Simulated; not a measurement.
# The Hf2CO2 MXene monolayer between two gates

Wanted: Fermi level and gate voltage of the Hf2CO2 MXene monolayer as it is charged.

Program: an electronic-structure code. Level of theory: plane-wave DFT, PBE-D3(BJ), built-in PAW, in the first sound run; inputs show where later runs differ. Results are calculated unless marked as measured.

## 1. The starting structure

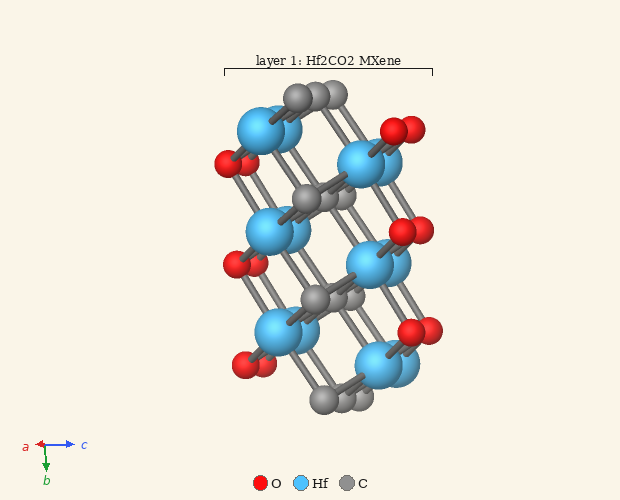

The cell as given, from the side, with the c axis across the page (oxygen red, hafnium blue, carbon grey). 2×3×1 cells are drawn. Some periodic images of atoms are drawn too.

The cell holds 5 atoms: 2 O, 2 Hf and 1 C. Cell: a = 3.289 Å, b = 3.289 Å, c = 40.953 Å, α = 90.0°, β = 90.0°, γ = 120.0°. Vacuum lies along c.

## 2. Relaxation

The starting cell is a guess, so the in-plane lattice and the atoms are relaxed first, with the slab cut off from its images along the normal.

input.yaml

```yaml
crystal:
  lattice:
    - [3.289, 0.0, 0.0]
    - [-1.6445, 2.848357553, 0.0]
    - [0.0, 0.0, 40.9529467957]
  atoms:
    - { symbol: O, position: [0.3333333333, 0.6666666667, 0.4395288107] }
    - { symbol: Hf, position: [0.6666666667, 0.3333333333, 0.4683111504] }
    - { symbol: C, position: [0.0, 0.0, 0.5] }
    - { symbol: Hf, position: [0.3333333333, 0.6666666667, 0.5316888496] }
    - { symbol: O, position: [0.6666666667, 0.3333333333, 0.5604711893] }
  periodic: [true, true, false]
kpoints:
  mp_grid: { grid: [12, 12, 1] }
hamiltonian:
  xc: pbe
  dispersion: d3bj
scf:
  occupations: { method: fermi_dirac, width: 0.05 }
  convergence: { dr2_threshold: 1.0e-09 }
relax:
  f_tol: 0.004
  max_steps: 90
  cell: {}
output:
  write_potential: true
  write_density: true
  volumetric_format: npy
```

Run with:

```sh
dft run input.yaml --threads 4 --pin off --max-ram 16384MiB --backend cpu --events-out ev --progress --plain --runs-dir out
```

Numbers of over 12 decimals in the logs are rounded to 6 here.

The program printed:

```text
Warning: relax.cell: scf.convergence.dr2_threshold = 1e-9 eV is looser than the 2.23622978781e-10 eV advised for a relaxation that steers and ends on the stress (1e-10 eV for each atom of the cell: 5, times the square of relax.cell.stress_2d_tol = 0.05 N/m over 15.0 Å (the atoms' height at the walk's start and 5 Å past either face), 3.344e-2 GPa, over a crystal's default 0.05). What an SCF threshold leaves in a stress goes as its square root, and in the free energy as the threshold itself, and one threshold admits the most on a small cell: [figures from the program's tests cut] Set scf.convergence.dr2_threshold to 2.23622978781e-10 eV or tighter. [rest of the remark cut]
Engine: dft, x86_64-unknown-linux-gnu
Pseudopotentials: kind: paw
Pseudopotential: O, paw, valence charge 6, recommended cutoff 420 eV (normal), O.paw
Pseudopotential: Hf, paw, valence charge 26, recommended cutoff 420 eV (normal), Hf.paw
Pseudopotential: C, paw, valence charge 4, recommended cutoff 420 eV (normal), C.paw
Functional definition: PBE
  parameter kappa = 0.804
  parameter beta = 0.066725
  exchange = pbe_x(kappa = kappa, mu = beta*pi^2/3)
  correlation = pbe_c(beta = beta)
Crystal: 5 atoms, lattice volume = 383.657 Å³
Basis set: ecut = 420 eV, 7625 PW (Γ), exchange–correlation on 48×48×576 points (8 copies of the dense FFT grid, shifted against one another)
Bands: 41, of which v1, the nominal top of the filled ones, is band 34 counted from 1 (33 counted from 0)
Symmetry: 12 space group operations
Space group: P-3m1 (ITA 164), of the structure as read, at distance tolerance 7.3e-5 Å
k-points: 19 of 144
Non-local potential: O, projectors of the file, l = 0: 2, l = 1: 2, l = 2: 1
Non-local potential: Hf, projectors of the file, l = 0: 3, l = 1: 2, l = 2: 2, l = 3: 3
Non-local potential: C, projectors of the file, l = 0: 2, l = 1: 2, l = 2: 1
PAW form: soft (Blöchl's): semilocal exchange-correlation on the pseudo side does not see the compensation charge
PAW one-centre angular grid: O, 110 points (default); XC on 64 Gauss nodes
PAW one-centre angular grid: Hf, 590 points (default); XC on 64 Gauss nodes
PAW one-centre angular grid: C, 110 points (default); XC on 64 Gauss nodes
Initial density: superposition of atomic densities (neutral atoms: chi_scale 0, normalization atom), corrected by the library's trained network
Initial wavefunctions: pseudopotential atomic-orbital guess
Functional: x = pbe(κ = 0.804, μ = 0.219515), c = pbe(β = 0.066725)
SCF iter   1: F=—  HF=-32834.898001 eV  |F-HF|=—  |Δ(HF+E_count)|=         —  Δρ=2.38e-3  dr2=2.80e-2  ethr=1.77e-3  ⟨swp⟩=12.4  Hψ=4746  notcnv=0  defer=10
preconditioner: auto → Resta (q_TF=auto, 2.045 Å⁻¹)  ε∞=1.8  [insulator: Δε(μ)=0.844 eV  Ē_g=17.239 eV  σ=0.050 eV  W_gap=1.00  n_scr=26 (ndim 8)  ℏωp=15.2 eV  f_vac=0.814  D(μ)=0.00/eV (n_scr^D=0)  ε∞_Penn≈1.8  vacuum switching on, ρ_ref=2.2e-2 e/Å³]
SCF iter   2: F=—  HF=-32834.892635 eV  |F-HF|=—  |Δ(HF+E_count)|=   5.37e-3  Δρ=1.16e-3  dr2=6.28e-3  ethr=4.12e-5  ⟨swp⟩=3.7  Hψ=2136  notcnv=0  defer=28
SCF iter   3: F=—  HF=-32834.892290 eV  |F-HF|=—  |Δ(HF+E_count)|=   3.45e-4  Δρ=7.50e-4  dr2=3.54e-3  ethr=9.23e-6  ⟨swp⟩=3.1  Hψ=1677  notcnv=0  defer=28
SCF iter   4: F=—  HF=-32834.892029 eV  |F-HF|=—  |Δ(HF+E_count)|=   2.61e-4  Δρ=4.18e-4  dr2=8.38e-4  ethr=5.20e-6  ⟨swp⟩=2.8  Hψ=1454  notcnv=0  defer=28
SCF iter   5: F=—  HF=-32834.891961 eV  |F-HF|=—  |Δ(HF+E_count)|=   6.82e-5  Δρ=1.11e-4  dr2=3.11e-5  ethr=1.23e-6  ⟨swp⟩=3.2  Hψ=1449  notcnv=0  defer=28
SCF iter   6: F=—  HF=-32834.892049 eV  |F-HF|=—  |Δ(HF+E_count)|=   8.79e-5  Δρ=3.88e-5  dr2=4.53e-6  ethr=4.57e-8  ⟨swp⟩=3.4  Hψ=1868  notcnv=0  defer=28
SCF iter   7: F=—  HF=-32834.892045 eV  |F-HF|=—  |Δ(HF+E_count)|=   4.05e-6  Δρ=1.14e-5  dr2=3.32e-7  ethr=6.67e-9  ⟨swp⟩=3.1  Hψ=1753  notcnv=0  defer=28
SCF iter   8: F=—  HF=-32834.892045 eV  |F-HF|=—  |Δ(HF+E_count)|=   2.19e-7  Δρ=3.02e-6  dr2=1.98e-8  ethr=4.89e-10  ⟨swp⟩=3.5  Hψ=1794  notcnv=0  defer=28
SCF iter   9: F=-32834.892045 eV  HF=-32834.892045 eV  |F-HF|=4.38e-9  |Δ(HF+E_count)|=   6.60e-8  Δρ=5.78e-7  dr2=6.48e-10  ethr=1.47e-12  ⟨swp⟩=12.0  Hψ=9019  notcnv=0
SCF 1 converged in 9 iterations: F = -32834.892045 eV  dr2 = 6.48e-10
  greatest PAW one-centre occupation: 0.999 electrons in one spin orbital (limit 2), on the Hf atom at site 3 (counted from 0), in its partial waves of l = 0
relax step   1: F+E_penalty+E_count = -32834.89204524 eV  Δ(F+E_penalty+E_count) = +0.000e0 eV  max|allowed force component| = 4.495e0 eV/Å  Δτ_max = 0.0000 Å  P = -8.105 N/m  Ω = 383.657 Å³  fix = [c, alpha, beta]  reactions: c -0.000 N/m  (9 SCF iters, accepted)
Crystal: 5 atoms, lattice volume = 379.536 Å³
Basis set: ecut = 420 eV, 7553 PW (Γ), exchange–correlation on 48×48×576 points (8 copies of the dense FFT grid, shifted against one another)
Initial density: handed on by an earlier stage of this run
Initial wavefunctions: those handed on with the density
iter 1 solved again at ethr=1.93e-3 eV; its pass at ethr=3.10e-3 eV (dr2=1.31e0 eV) is discarded
SCF iter   1: F=—  HF=-32835.885280 eV  |F-HF|=—  |Δ(HF+E_count)|=         —  Δρ=1.42e-2  dr2=1.31e0  ethr=1.93e-3  ⟨swp⟩=1.8  Hψ=5497  notcnv=0
preconditioner: auto → Resta (q_TF=auto, 2.048 Å⁻¹)  ε∞=1.7  [insulator: Δε(μ)=0.951 eV  Ē_g=17.655 eV  σ=0.050 eV  W_gap=1.00  n_scr=26 (ndim 8)  ℏωp=15.2 eV  f_vac=0.811  D(μ)=0.00/eV (n_scr^D=0)  ε∞_Penn≈1.7  vacuum switching on, ρ_ref=2.3e-2 e/Å³]
SCF iter   2: F=—  HF=-32835.481865 eV  |F-HF|=—  |Δ(HF+E_count)|=   4.03e-1  Δρ=5.91e-3  dr2=1.17e-1  ethr=1.93e-3  ⟨swp⟩=4.4  Hψ=2108  notcnv=0  defer=7
SCF iter   3: F=—  HF=-32835.459334 eV  |F-HF|=—  |Δ(HF+E_count)|=   2.25e-2  Δρ=2.52e-3  dr2=3.39e-2  ethr=1.73e-4  ⟨swp⟩=4.4  Hψ=1837  notcnv=0  defer=21
SCF iter   4: F=—  HF=-32835.455938 eV  |F-HF|=—  |Δ(HF+E_count)|=   3.40e-3  Δρ=1.22e-3  dr2=5.77e-3  ethr=4.98e-5  ⟨swp⟩=3.0  Hψ=1499  notcnv=0  defer=23
SCF iter   5: F=—  HF=-32835.455934 eV  |F-HF|=—  |Δ(HF+E_count)|=   4.32e-6  Δρ=6.08e-4  dr2=9.57e-4  ethr=8.48e-6  ⟨swp⟩=2.9  Hψ=1613  notcnv=0  defer=25
SCF iter   6: F=—  HF=-32835.456055 eV  |F-HF|=—  |Δ(HF+E_count)|=   1.22e-4  Δρ=2.30e-4  dr2=1.39e-4  ethr=1.41e-6  ⟨swp⟩=3.3  Hψ=1622  notcnv=0  defer=24
SCF iter   7: F=—  HF=-32835.456089 eV  |F-HF|=—  |Δ(HF+E_count)|=   3.39e-5  Δρ=7.16e-5  dr2=1.16e-5  ethr=2.04e-7  ⟨swp⟩=2.8  Hψ=1756  notcnv=0  defer=24
SCF iter   8: F=—  HF=-32835.456102 eV  |F-HF|=—  |Δ(HF+E_count)|=   1.28e-5  Δρ=2.53e-5  dr2=1.27e-6  ethr=1.71e-8  ⟨swp⟩=3.2  Hψ=1806  notcnv=0  defer=24
[...]
SCF iter  11: F=-32835.764606 eV  HF=-32835.764606 eV  |F-HF|=1.53e-10  |Δ(HF+E_count)|=  7.20e-10  Δρ=1.85e-7  dr2=6.08e-11  ethr=1.47e-12  ⟨swp⟩=11.6  Hψ=6756  notcnv=0
SCF 3 converged in 11 iterations: F = -32835.764606 eV  dr2 = 6.08e-11
relax step   3: F+E_penalty+E_count = -32835.76460602 eV  Δ(F+E_penalty+E_count) = -3.085e-1 eV  max|allowed force component| = 2.584e-1 eV/Å  Δτ_max = 0.1429 Å  P = -4.456 N/m  Ω = 389.256 Å³  energy of the carried Pulay correction = -3.119e-3 eV  fix = [c, alpha, beta]  reactions: c -0.000 N/m  (11 SCF iters, accepted)
[...]
relax step   4: F+E_penalty+E_count = -32835.79884917 eV  Δ(F+E_penalty+E_count) = -3.424e-2 eV  max|allowed force component| = 6.882e-1 eV/Å  Δτ_max = 0.1359 Å  P = -0.396 N/m  Ω = 373.595 Å³  energy of the carried Pulay correction = +5.721e-3 eV  fix = [c, alpha, beta]  reactions: c -0.000 N/m  (10 SCF iters, accepted)
[...]
relax step   5: F+E_penalty+E_count = -32835.83661642 eV  Δ(F+E_penalty+E_count) = -3.777e-2 eV  max|allowed force component| = 6.846e-2 eV/Å  Δτ_max = 0.0600 Å  P = -0.071 N/m  Ω = 376.803 Å³  energy of the carried Pulay correction = +3.881e-3 eV  fix = [c, alpha, beta]  reactions: c -0.000 N/m  (10 SCF iters, accepted)
[...]
relax step   6: F+E_penalty+E_count = -32835.83681114 eV  Δ(F+E_penalty+E_count) = -1.947e-4 eV  max|allowed force component| = 1.308e-2 eV/Å  Δτ_max = 0.0074 Å  P = +0.006 N/m  Ω = 377.154 Å³  energy of the carried Pulay correction = +3.680e-3 eV  fix = [c, alpha, beta]  reactions: c +0.000 N/m  (7 SCF iters, accepted)
[...]
relax step   7: F+E_penalty+E_count = -32835.83683837 eV  Δ(F+E_penalty+E_count) = -2.723e-5 eV  max|allowed force component| = 9.612e-4 eV/Å  Δτ_max = 0.0005 Å  P = -0.001 N/m  Ω = 377.120 Å³  energy of the carried Pulay correction = +3.700e-3 eV  fix = [c, alpha, beta]  reactions: c -0.000 N/m  (6 SCF iters, accepted)
[...]
relax step   8: F+E_penalty+E_count = -32835.83364775 eV  Δ(F+E_penalty+E_count) = +3.191e-3 eV  max|allowed force component| = 1.747e-3 eV/Å  Δτ_max = 0.0000 Å  P = -0.074 N/m  Ω = 377.120 Å³  fix = [c, alpha, beta]  reactions: c -0.000 N/m  stress off target by 7.42e-2 N/m on what of the cell is left free  SCF on the basis re-selected at this cell (its energy is not comparable with the rows above)  (6 SCF iters)
[...]
relax step   9: F+E_penalty+E_count = -32835.83375079 eV  Δ(F+E_penalty+E_count) = -1.030e-4 eV  max|allowed force component| = 4.770e-4 eV/Å  Δτ_max = 0.0004 Å  P = +0.009 N/m  Ω = 376.953 Å³  energy of the carried Pulay correction = +9.452e-5 eV  fix = [c, alpha, beta]  reactions: c +0.000 N/m  (6 SCF iters, accepted)
iter 1 solved again at ethr=6.99e-8 eV; its pass at ethr=3.10e-3 eV (dr2=4.75e-5 eV) is discarded
SCF iter   1: F=—  HF=-32835.833620 eV  |F-HF|=—  |Δ(HF+E_count)|=         —  Δρ=2.22e-6  dr2=3.96e-9  ethr=6.99e-8  ⟨swp⟩=7.1  Hψ=9012  notcnv=0
eigensolver tolerance schedule: the retry pair's looser diagonalisation over-reported the residual by 11997.37 of it (diagonalisation noise at 0.37 of the residual, at the tolerance the schedule requests for it); recorded, not acted on — ethr = c·dr2/N_el stays at c = 1.0e-1
preconditioner: auto → Resta (q_TF=auto, 2.051 Å⁻¹)  ε∞=1.8  [insulator: Δε(μ)=0.969 eV  Ē_g=17.515 eV  σ=0.050 eV  W_gap=1.00  n_scr=26 (ndim 8)  ℏωp=15.3 eV  f_vac=0.819  D(μ)=0.00/eV (n_scr^D=0)  ε∞_Penn≈1.8  vacuum switching on, ρ_ref=2.2e-2 e/Å³]
SCF iter   2: F=—  HF=-32835.833623 eV  |F-HF|=—  |Δ(HF+E_count)|=   3.39e-6  Δρ=1.05e-6  dr2=1.40e-9  ethr=5.83e-12  ⟨swp⟩=6.8  Hψ=3783  notcnv=0
SCF iter   3: F=-32835.833623 eV  HF=-32835.833623 eV  |F-HF|=1.02e-10  |Δ(HF+E_count)|=  7.06e-10  Δρ=5.57e-7  dr2=3.41e-10  ethr=1.47e-12  ⟨swp⟩=21.4  Hψ=8415  notcnv=0
SCF 10 converged in 3 iterations: F = -32835.833623 eV  dr2 = 3.41e-10
relax step  10: F+E_penalty+E_count = -32835.83362292 eV  Δ(F+E_penalty+E_count) = +1.279e-4 eV  max|allowed force component| = 4.605e-4 eV/Å  Δτ_max = 0.0000 Å  P = +0.007 N/m  Ω = 376.953 Å³  fix = [c, alpha, beta]  reactions: c +0.000 N/m  stress off target by 7.36e-3 N/m on what of the cell is left free  SCF on the basis re-selected at this cell (its energy is not comparable with the rows above)  (3 SCF iters)
basis re-selected at this cell: Δ(F+E_penalty+E_count) = +1.279e-4 eV, ΔP = -0.001 N/m vs the last step (what re-selecting the basis moved, of the pressure what is left beyond the Pulay correction that the steps carried, after the strain that the cell walked since its last selection, with what the two solves' SCF thresholds leave and, on support functions, any second-order correction that the steps lacked; it is no m [...]
WARN: The output density's exchange-correlation potential varies sharply where the density is thin. Do not read a vacuum level from v_tot or v_xc, or from such a field of the output density. On a cell that repeats whose density bears no net charge and no dipole along the vacuum's axis use v_es (v_loc + v_h of the components); under efield.dipole_correction with no amplitude use v_es + v_field, which holds any externa [...]
SCF converged after 3 iterations
Free energy (F): -32835.833623 eV
Harris-Foulkes:  -32835.833623 eV  (|F-HF|=1.02e-10)
Internal energy: -32835.833620 eV  (E = F + TS)
E sigma→0 (E₀):  -32835.833621 eV
Entropy (-TS):   -0.000003 eV (-0.001 meV/atom)
Fermi energy:    -4.905715 eV
--- Per-component energies (eV) ---
  E_band       = -1461.889476
  E_kinetic    = 1282.420269
  E_local      = -392363.006258  (includes V_loc(G=0)·N_el)
  E_nonlocal   = -2363.998657
  E_hartree    = 194997.077175
  E_xc         = -796.234770
  E_vxc        = -780.965662  (∫ρ·V_xc dr)
  E_paw        = -14270.040947  (= ΣΔE_a)
  E_vpaw       = 2769.505718  (= ΣTr[D̂ρ^β])
  E_aug_tail   = 0.004901  (compensation charges beyond the density's cutoff)
  E_ewald      = 180678.872250
  E_disp       = -0.927583  (pairwise vdW)
  E_smearing   = -0.000003  (= −TS)
  E_closure    = 0.000000  (closes the sum)
  Σ components = -32835.833623   (vs F -32835.833623, Δ=0.00e0)
--- Forces (eV/Å), atoms counted from 1 ---
  atom   1  O     -0.00000000     0.00000000    -0.00046053
  atom   2  Hf     0.00000000     0.00000000     0.00016346
  atom   3  C      0.00000000     0.00000000     0.00000000
  atom   4  Hf     0.00000000    -0.00000000    -0.00016346
  atom   5  O      0.00000000    -0.00000000     0.00046053
  max |Σ_I F_I| component: 2.78e-17 eV/Å
--- 2D stress c σ (N/m, compression-positive) ---
        0.007358      -0.000000       0.000000
        0.000000       0.007358       0.000000
        0.000000       0.000000       0.000000
  P = ½ c Tr σ = 0.0074 N/m
--- Band table (eV; the first three rows and the last of 19) ---
  k-point 0: bands = [... 30 lower, -9.6389, -6.7614, -5.3692, -5.3692, -3.1045, -3.1045, -2.7631, -1.4332, ... 3 higher]
  k-point 1: bands = [... 30 lower, -9.5111, -6.6056, -5.9622, -5.6244, -3.1753, -2.7863, -2.6158, -1.3776, ... 3 higher]
  k-point 2: bands = [... 30 lower, -9.2719, -7.0677, -6.3954, -6.0766, -3.5608, -2.2103, -2.1949, -1.3355, ... 3 higher]
  k-point 18: bands = [... 30 lower, -9.2500, -7.8586, -7.8152, -7.8152, -2.7662, -1.7629, -1.7629, -0.8398, ... 3 higher]
  the weakly bound empty levels are not read free of the cell's end (no_gap_told)
--- Relaxed structure (8 steps of the walk, 8 accepted, 2 SCFs on fresh bases) ---
  F+E_penalty+E_count = -32835.83362292 eV   max|allowed force component| = 4.605e-4 eV/Å   (the final SCF, on the basis selected at the relaxed cell)
  cell:  # Å, volume = 376.9527 Å³
    - [3.260135, 0.0, 0]
    - [-1.630067, 2.823360, 0]
    - [0, 0, 40.9529467957]
  atoms:
    - { symbol: O, position: [0.333333, 0.666667, 0.443470] }
    - { symbol: Hf, position: [0.666667, 0.333333, 0.466394] }
    - { symbol: C, position: [0, 0, 0.5] }
    - { symbol: Hf, position: [0.333333, 0.666667, 0.533606] }
    - { symbol: O, position: [0.666667, 0.333333, 0.556530] }
```

Elapsed: 30 s, on 4 threads of Intel Xeon Platinum 8559C (Emerald Rapids), shared host; peak memory 0.98 GiB.

The steps of the relaxation:

| step | energy less that of the first step (eV) | largest force component (eV/Å) | volume (Å³) |
| --- | --- | --- | --- |
| 1 | 0.0000 | 4.4949 | 383.66 |
| 2 | -0.5641 | 3.3115 | 379.54 |
| 3 | -0.8726 | 0.2584 | 389.26 |
| 4 | -0.9068 | 0.6882 | 373.60 |
| 5 | -0.9446 | 0.0685 | 376.80 |
| 6 | -0.9448 | 0.0131 | 377.15 |
| 7 | -0.9448 | 0.0010 | 377.12 |
| 8* | -0.9416 | 0.0017 | 377.12 |
| 9 | -0.9417 | 0.0005 | 376.95 |
| 10* | -0.9416 | 0.0005 | 376.95 |

Relaxation steps marked * repeat the geometry before them on a plane-wave basis chosen anew for their cell, so energy and pressure can jump there.

Forces are held to the 12 operations that the run works with; a distortion that breaks them can't arise in this run.

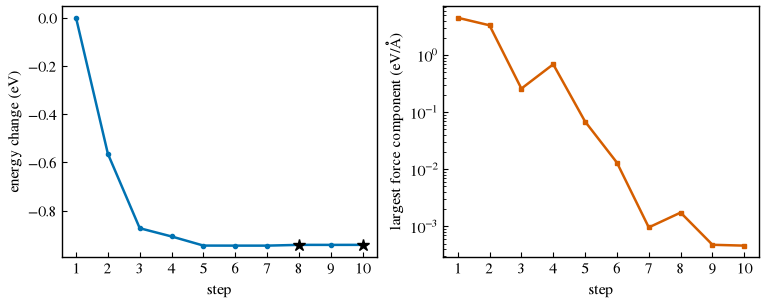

Energy and largest force along the relaxation. Stars mark steps on a basis chosen anew.

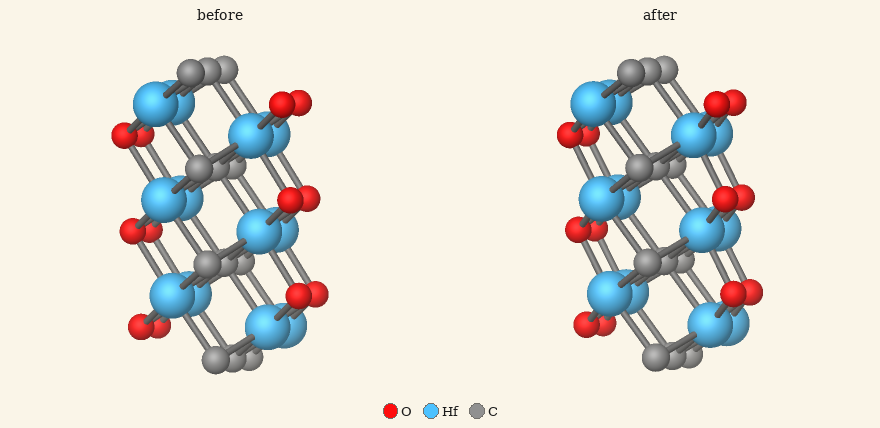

Before and after, at one scale.

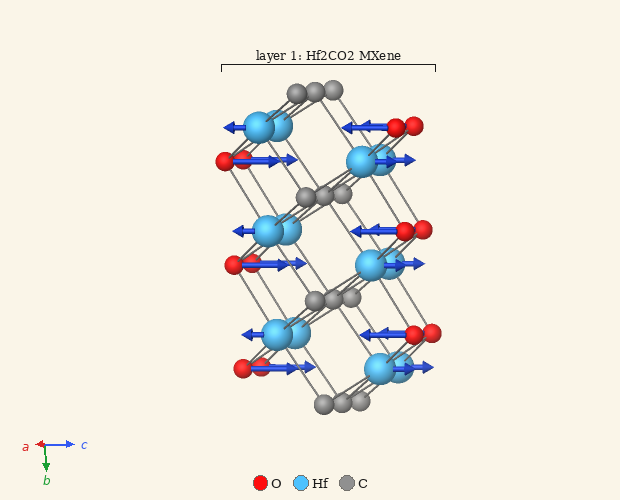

Displacements in the relaxation, exaggerated, measured against the changing cell; the longest in the cell stands for 0.16 Å. 2×3×1 cells are drawn. Some periodic images of atoms are drawn too.

| cell as run | before | after | change |
| --- | --- | --- | --- |
| a (Å) | 3.289 | 3.260 | -0.9 % |
| b (Å) | 3.289 | 3.260 | -0.9 % |

The atoms that moved most (Å, along periodic axes as changes of fractional coordinates times the final cell, across vacuum about the mean position):

| atom | dx | dy | dz | length |
| --- | --- | --- | --- | --- |
| O1 | 0.000 | 0.000 | 0.161 | 0.161 |
| O5 | 0.000 | 0.000 | -0.161 | 0.161 |
| Hf4 | 0.000 | 0.000 | 0.078 | 0.078 |
| Hf2 | 0.000 | 0.000 | -0.078 | 0.078 |

The relaxed structure:

```xyz
5
Lattice="3.2601 0.0000 0.0000 -1.6301 2.8234 0.0000 0.0000 0.0000 40.9529" Properties=species:S:1:pos:R:3
O     0.0000    1.8822   18.1614
Hf    1.6301    0.9411   19.1002
C     0.0000    0.0000   20.4765
Hf    0.0000    1.8822   21.8527
O     1.6301    0.9411   22.7915
```

The lattice constant a goes from 3.289 to 3.260 Å.

(Part 1 of 3 ends here.)

[Logs are printed without paths, hosts, clocks, repeated set-up lines and the standing remarks that a program may print on its own settings, such as how far it seeks lower states.]

[Hosts, paths, dates, database ids (printed as entryN), source tags and the programs' standing remarks are cut or masked in the printed files.]

[Maps of the electrostatic potential energy from the program leave out the sawtooth potential of an applied field or a dipole correction, so their vacuum need not be flat; planar profiles and work functions include it.]
